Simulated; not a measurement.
# Layer-resolved density of states of Cl/Ir(111)

The density of states of Cl/Ir(111), projected onto the atoms of each layer (PBE, 6 × 6 k-points in the plane). Symbols along the top name the layers, the dashed line is the Fermi level. The brightest or darkest 1 % of values share one colour.

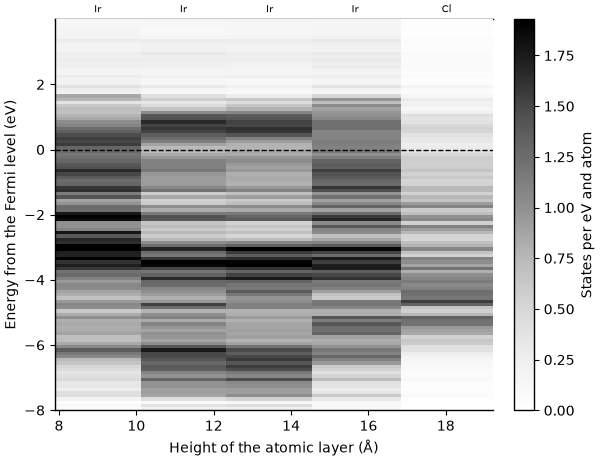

Within 1 eV of the Fermi level the Ir layer at 9.0 Å has the most states, 1.33 per eV and atom, and the Cl layer at 18.0 Å the fewest, 0.47. There is one Cl atom to 12.8 Å² of surface. Cl sits on the upper face alone, in fcc hollows; whether it would rather sit elsewhere isn't told here. The lower face is bare. Spin–orbit coupling is left out.

Unless a measurement is named, the values are calculated.

Measured cost: 11 min on 4 threads of Arm Neoverse V1, shared host (relaxation of atoms and DOS, PBE, Ir8Cl, 18 atoms, k-mesh 6×6×1, cutoff 420 eV).
